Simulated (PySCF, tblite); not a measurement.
**2-bromo-3-chloro-1-propene (C3H4BrCl): isotopologues and vibrational averages**

Aim: rotational constants, zero-point energies and shieldings of isotopologues of 2-bromo-3-chloro-1-propene (C3H4BrCl) (`C=C(Br)CCl`).

Programs: PySCF 2.14.0 with density-fitted response routines of our own, and tblite 0.8.0. All values are computed, except where a source is named. Atoms count from 0 throughout.

## Step 1: The starting structure

9 atoms, charge 0, multiplicity 1; geometry from: force field or distance geometry start.

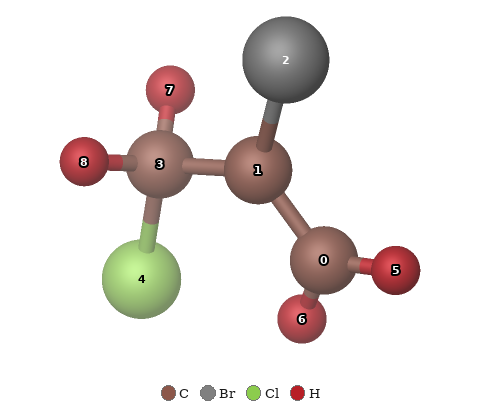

The starting geometry (carbon brown, bromine grey, chlorine green, hydrogen red), atoms numbered.

## Step 2: GFN2-xTB relaxation, lowest of a short conformer search

The job: settings as JSON, then the geometry in Å.

```
{"job": {"xc": "GFN2-xTB", "basis": "xTB", "kind": "relax"}, "charge": 0, "multiplicity": 1}
C      1.351800    -0.046800    -0.183800
C      0.156200     0.550800     0.115300
Br     0.088600     2.332500     0.782700
C     -1.073100    -0.254300     0.010600
Cl    -0.804000    -1.929900    -0.501400
H      2.264900     0.452900    -0.153300
H      1.304100    -1.052000    -0.533100
H     -1.676900     0.291200    -0.678500
H     -1.557400    -0.320500     1.040800
```

Command:

```bash
> OMP_NUM_THREADS=1 python ens_run.py task.json out
```

One launch serves the whole session.

The log of the run:

```text
step      E/eV     max force
  0    -463.90003    3.967
  1    -464.01775    3.993
  2    -464.11267    0.696
  3    -464.14029    0.615
  4    -464.20101    0.436
  5    -464.21129    0.387
  6    -464.22643    0.386
  7    -464.23676    0.394
  8    -464.24851    0.287
  9    -464.25490    0.215
 10    -464.25836    0.172
 11    -464.26116    0.149
 12    -464.26424    0.171
 13    -464.26616    0.123
 14    -464.26680    0.043
 15    -464.26699    0.032
 16    -464.26711    0.033
 17    -464.26721    0.037
 18    -464.26727    0.026
 19    -464.26730    0.015
 20    -464.26732    0.014
 21    -464.26733    0.012
 22    -464.26734    0.010
 23    -464.26735    0.006
 24    -464.26735    0.004
 25    -464.26735    0.004
 26    -464.26735    0.005
 27    -464.26736    0.006
 28    -464.26736    0.006
 29    -464.26736    0.005
 30    -464.26736    0.005
 31    -464.26737    0.005
 32    -464.26737    0.006
 33    -464.26737    0.005
 34    -464.26738    0.005
 35    -464.26738    0.009
 36    -464.26739    0.011
 37    -464.26740    0.010
 38    -464.26742    0.013
 39    -464.26744    0.015
 40    -464.26745    0.013
 41    -464.26746    0.007
 42    -464.26746    0.003
```

The energy fell by 0.367 eV, and the atoms moved 0.13 Å (root mean square).

## Step 3: Tight optimisation and Hessian

The job: settings as JSON, then the geometry in Å.

```
{"job": {"xc": "B3LYP", "basis": "pcSseg-1", "grid": 2, "temperatures": [500, 1000], "kind": "geom"}, "charge": 0, "multiplicity": 1}
C      1.409159    -0.041818    -0.197128
C      0.221755     0.440452     0.107040
Br     0.039322     2.245288     0.728982
C     -1.106584    -0.235260     0.045104
Cl    -0.990940    -1.916752    -0.524715
H      2.303619     0.548497    -0.108971
H      1.517459    -1.053851    -0.546725
H     -1.772279     0.295714    -0.640706
H     -1.567265    -0.258295     1.036400
```

The log of the run:

```text
step   0  E = -85737.6829056 eV  max force = 0.67634
step   1  E = -85737.7048330 eV  max force = 0.09349
step   2  E = -85737.7056125 eV  max force = 0.00768
step   3  E = -85737.7056168 eV  max force = 0.00096
step   4  E = -85737.7056168 eV  max force = 0.00096
step   5  E = -85737.7056168 eV  max force = 0.00019
harmonic wavenumbers (cm-1): 84.4 203.9 258.5 359.9 409.0 621.9 698.3 743.3 925.6 925.8 943.3 1113.2 1198.9 1305.1 1413.4 1461.1 1703.8 3072.3 3125.8 3153.4 3245.4
```

Wall time 9.3 min (1 thread of AMD EPYC 7B13, shared host); peak memory 0.67 GiB.

## Step 4: Displacements along the modes, parent

The job: settings as JSON, then the geometry in Å.

```
{"job": {"xc": "B3LYP", "basis": "pcSseg-1", "grid": 2, "temperatures": [500, 1000], "kind": "vib", "mass_numbers": [12, 12, 79, 12, 35, 1, 1, 1, 1]}, "charge": 0, "multiplicity": 1}
C      1.426320    -0.036245    -0.196845
C      0.230976     0.442273     0.107188
Br     0.032164     2.254121     0.731012
C     -1.106155    -0.234996     0.045625
Cl    -1.031726    -1.950519    -0.532915
H      2.322182     0.567986    -0.105847
H      1.521861    -1.059890    -0.547686
H     -1.772702     0.298024    -0.636418
H     -1.568674    -0.256778     1.035167
```

The log of the run:

```text
mode    cm-1    km/mol   phi_rrr   E(+)/cm-1  E(-)/cm-1
  1     84.42     4.83       0.6      18.30      18.21
  2    203.87     2.67     -11.1      36.33      37.13
  3    258.50     0.67     -29.9      45.50      47.61
  4    359.87     0.58     -31.7      63.83      66.18
  5    408.96    12.39       0.6      74.34      74.26
  6    621.91    55.06      67.7     114.64     109.80
  7    698.26     0.05       2.9     129.33     128.89
  8    743.33    29.07     169.3     140.11     127.92
  9    925.58     8.53     121.6     171.41     162.64
 10    925.84    25.47     -12.9     167.49     168.43
 11    943.33    11.03      -0.6     170.48     170.49
 12   1113.17    43.94       2.3     200.62     200.49
 13   1198.91     2.91      -0.1     216.59     216.43
 14   1305.14     6.80      25.6     236.55     234.71
 15   1413.42     8.23     -68.9     252.20     257.15
 16   1461.11     8.80      93.1     266.53     259.80
 17   1703.80    30.14    -400.3     292.86     321.66
 18   3072.27     4.29   -1347.6     507.34     604.21
 19   3125.83     0.20      -5.6     565.51     565.94
 20   3153.37     1.16   -1332.8     522.30     618.11
 21   3245.43     0.23     420.3     602.23     572.08
```

Run time: 9.6 min. Hardware: 1 thread of AMD EPYC 7B13, shared host; peak memory 0.78 GiB.

## Step 5: Displacements along the modes, 2H at atom 7

Changed since step 4:

```diff
@@ -1,2 +1,2 @@
-{"job": {"xc": "B3LYP", "basis": "pcSseg-1", "grid": 2, "temperatures": [500, 1000], "kind": "vib", "mass_numbers": [12, 12, 79, 12, 35, 1, 1, 1, 1]}, "charge": 0, "multiplicity": 1}
+{"job": {"xc": "B3LYP", "basis": "pcSseg-1", "grid": 2, "temperatures": [500, 1000], "kind": "vib", "mass_numbers": [12, 12, 79, 12, 35, 1, 1, 2, 1]}, "charge": 0, "multiplicity": 1}
 C      1.426320    -0.036245    -0.196845
```

The log of the run:

```text
mode    cm-1    km/mol   phi_rrr   E(+)/cm-1  E(-)/cm-1
  1     79.78     4.37      -0.6      16.76      16.84
  2    201.62     2.62     -10.1      35.95      36.69
  3    257.67     0.68      29.8      47.45      45.35
  4    358.82     0.61     -30.1      63.70      65.93
  5    390.64     9.80      -3.5      70.82      71.03
  6    620.48    54.06      66.1     114.31     109.59
  7    686.37     1.95       3.2     125.95     125.94
  8    719.44    17.99     136.9     134.64     124.73
  9    835.10     7.90     -15.9     150.23     151.39
 10    867.73     3.45     -84.1     153.26     159.39
 11    930.66    40.82       2.0     169.92     169.78
 12    974.81    18.18     -42.2     174.25     177.23
 13   1122.93    33.04      12.0     202.65     201.87
 14   1255.00     6.60     -28.0     226.05     227.99
 15   1313.91     2.90     -53.3     235.15     239.04
 16   1413.64     9.80     -69.0     252.24     257.20
 17   1701.97    31.71    -403.9     292.41     321.46
 18   2276.13     1.86    1243.4     457.49     368.21
 19   3100.35     2.09   -1980.8     492.77     634.93
 20   3153.36     1.15    1332.7     618.11     522.30
 21   3245.43     0.24     420.2     602.23     572.09
```

Wall time 9.4 min (1 thread of AMD EPYC 7B13, shared host); peak memory 0.78 GiB.

## Step 6: Vibrational averages by isotopologue

The job: settings as JSON, then the geometry in Å.

```
{"job": {"xc": "B3LYP", "basis": "pcSseg-1", "grid": 2, "temperatures": [500, 1000], "kind": "iso"}, "charge": 0, "multiplicity": 1}
C      1.426320    -0.036245    -0.196845
C      0.230976     0.442273     0.107188
Br     0.032164     2.254121     0.731012
C     -1.106155    -0.234996     0.045625
Cl    -1.031726    -1.950519    -0.532915
H      2.322182     0.567986    -0.105847
H      1.521861    -1.059890    -0.547686
H     -1.772702     0.298024    -0.636418
H     -1.568674    -0.256778     1.035167
```

The log of the run:

```text
parent
  Be/MHz 7753.034 961.62 860.123
  B0/MHz 7677.128 956.835 855.321
  ZPE/cm-1 13483.1
  <sigma>(0 K)/ppm 52.181 23.938 1849.639 119.726 775.650 25.262 24.872 26.850 26.850
2H at atom 7
  Be/MHz 7465.381 958.382 856.093
  B0/MHz 7392.034 953.72 851.377
  ZPE/cm-1 12752.9
  <sigma>(0 K)/ppm 52.147 23.992 1850.421 120.046 777.487 25.260 24.872 26.989 26.863
```

Rotational constants (MHz) at equilibrium and in the ground state:

| isotopologue | Be | B0 | zero-point change (cm⁻¹) |
| --- | --- | --- | --- |
| parent | 7753.0, 961.6, 860.1 | 7677.1, 956.8, 855.3 | 0.0 |
| 2H at atom 7 | 7465.4, 958.4, 856.1 | 7392.0, 953.7, 851.4 | -730.2 |

Shieldings of the first species (ppm): at equilibrium, the vibrational parts at 0 K, and the averages:

| atom | equilibrium | anharmonic | harmonic | 0 K | 500 K | 1000 K |
| --- | --- | --- | --- | --- | --- | --- |
| C0 | 55.76 | -0.52 | -3.05 | 52.18 | 50.63 | 48.36 |
| C1 | 27.52 | -1.31 | -2.28 | 23.94 | 22.29 | 19.05 |
| Br2 | 1902.75 | -14.12 | -39.00 | 1849.64 | 1801.21 | 1726.56 |
| C3 | 123.57 | -1.04 | -2.81 | 119.73 | 118.71 | 116.90 |
| Cl4 | 801.72 | -4.12 | -21.95 | 775.65 | 759.11 | 732.07 |
| H5 | 25.73 | -0.05 | -0.42 | 25.26 | 25.18 | 25.01 |
| H6 | 25.34 | -0.04 | -0.43 | 24.87 | 24.82 | 24.69 |
| H7 | 27.50 | -0.09 | -0.56 | 26.85 | 26.76 | 26.54 |
| H8 | 27.50 | -0.09 | -0.56 | 26.85 | 26.76 | 26.54 |

Isotope effects on the shieldings at 0 K (ppb; positive means more shielded):

| atom | 2H at atom 7 |
| --- | --- |
| C0 | -34 |
| C1 | 53 |
| Br2 | 782 |
| C3 | 320 |
| Cl4 | 1837 |
| H5 | -1 |
| H6 | -1 |
| H7 | 139 |
| H8 | 14 |

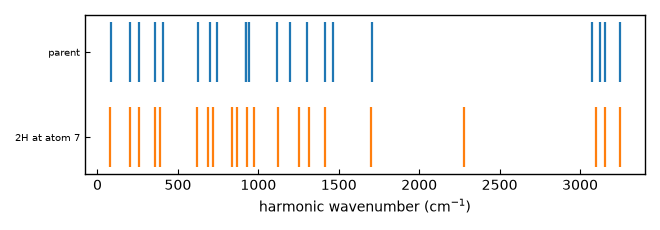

Harmonic wavenumbers of each isotopologue.

## Step 7: Results

| quantity | value |
| --- | --- |
| point group | Cs |
| B0 of the first species | 7677.1, 956.8, 855.3 MHz |
| zero-point energy | 13483 cm⁻¹ |
| zero-point change of σ(Br2) | -53.12 ppm |

Zero-point motion changes the shielding of Br2 most, by -53.12 ppm. The largest secondary isotope effect is 1837 ppb on Cl4, 2 bonds from the change (2H at atom 7). The job flags a low mode; perturbation theory is less sure for low modes. Internal rotors are held in one well. Spin-orbit coupling is left out, which matters at and beside the heavy atoms.
